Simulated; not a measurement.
**C5H6 (SMILES C=C=CC=C): density, localisation and related maps**

Input file:

```
basis:
  gaussian:
    orbitals: def2-TZVPD
crystal:
  periodic: [false, false, false]
  atoms:
    - {symbol: C, position_ang: [-1.043481, 2.430402, -0.920075]}
    - {symbol: C, position_ang: [-0.470868, 1.275655, -0.696899]}
    - {symbol: C, position_ang: [0.104163, 0.106930, -0.469732]}
    - {symbol: C, position_ang: [-0.577942, -1.056090, 0.084180]}
    - {symbol: C, position_ang: [0.021596, -2.239096, 0.309245]}
    - {symbol: H, position_ang: [-1.067593, 3.215419, -0.153426]}
    - {symbol: H, position_ang: [-1.519652, 2.657162, -1.882585]}
    - {symbol: H, position_ang: [1.171192, -0.004894, -0.712529]}
    - {symbol: H, position_ang: [-1.641106, -0.928128, 0.320951]}
    - {symbol: H, position_ang: [1.082012, -2.391361, 0.080825]}
    - {symbol: H, position_ang: [-0.529383, -3.085646, 0.726655]}
magnetization:
  spin_polarized: false
hamiltonian:
  xc: {name: PBE0}
output:
  forces: true
  orbitals: {seedname: orbitals}
```

Run with:

```sh
dft run input.yaml --threads 2 --pin off --max-ram 4350MiB --events-out events.jsonl --progress --plain --runs-dir runs
```

Geometry: r2SCAN-D4/def2-SVP.

The calculation used an electronic-structure code, isolated molecule in a Gaussian basis; Kohn-Sham density functional theory, functional PBE0.

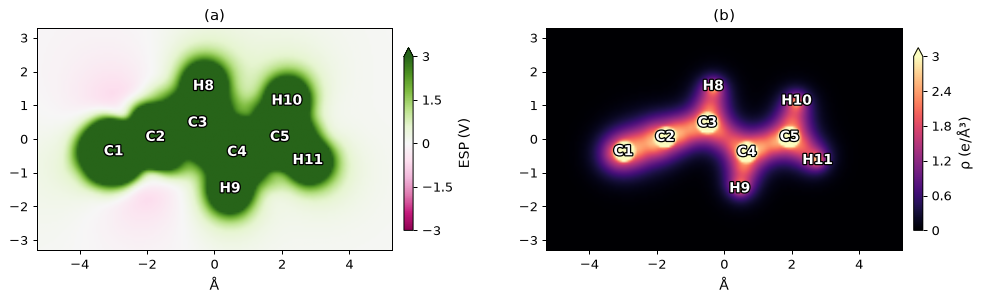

Figure 1. (a) electrostatic potential; (b) electron density on the plane of atoms C3, C4 and H9.

Question: What do the fields say about this system?

Answer: Atoms in the plane: C and H. C–C (1.31 Å): the density is about 2.4 e/Å³ at the midpoint. C–H (1.09 Å): the density is about 2 e/Å³ at the midpoint. C–C (1.46 Å): ρ is about 1.9 e/Å³ halfway. In this plane, outside the dense part of the molecule, the potential is most negative (−0.6 V) near C1.

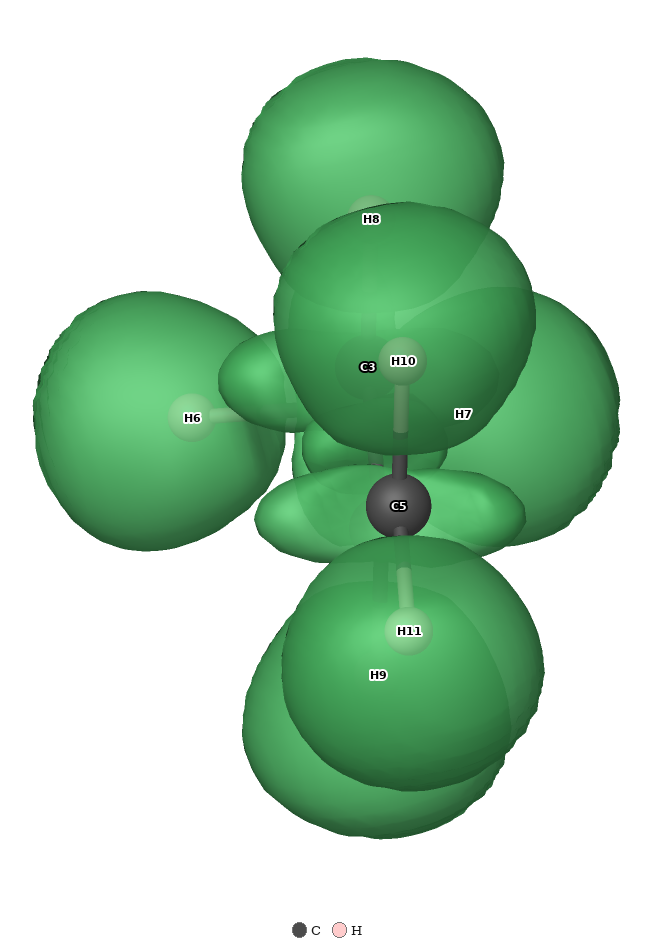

Figure 2. Isosurface of the ELF at 0.85 (green), seen at an oblique angle. Only the valence region is drawn (cores and ρ < 0.01 e/Å³ removed).

Question: Identify the bonds, lone pairs and shells in this picture.

Answer: At this value the surface marks out four regions between bonded C–C atoms (shared pairs) and six regions around hydrogen nuclei.


C–C (1.31 Å): the ELF peaks at about 0.90 between the atoms; a short, multiple covalent bond. C–H (1.09 Å): the ELF climbs to about 1 towards the hydrogen, as it does in any bond to H; a covalent bond by its length.

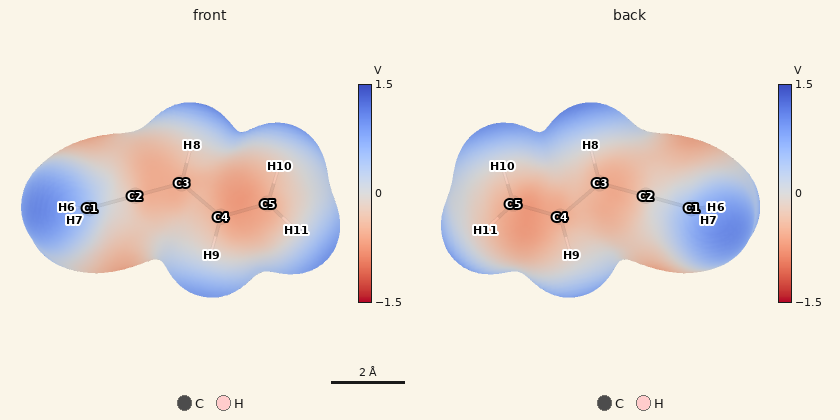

Figure 3. The molecular electrostatic potential painted on the density surface at 0.002 e/bohr³, seen from the front and from behind; the colour scale runs from red (negative) to blue (positive).

Question: Describe the electrostatic potential map.

Answer: The most negative region (about −0.7 V) lies over the π face of C4 and C5, the most positive (about +1.0 V) over H6, H7 and H8.

Question: What dipole moment does the calculation give?

Answer: Its dipole moment is 0.25 D.

The run behind this (11 atoms in its input) took 20 s (wall time) on 2 threads of AMD EPYC (Zen 3). The host was shared, so the time is rough. The program was a development build.
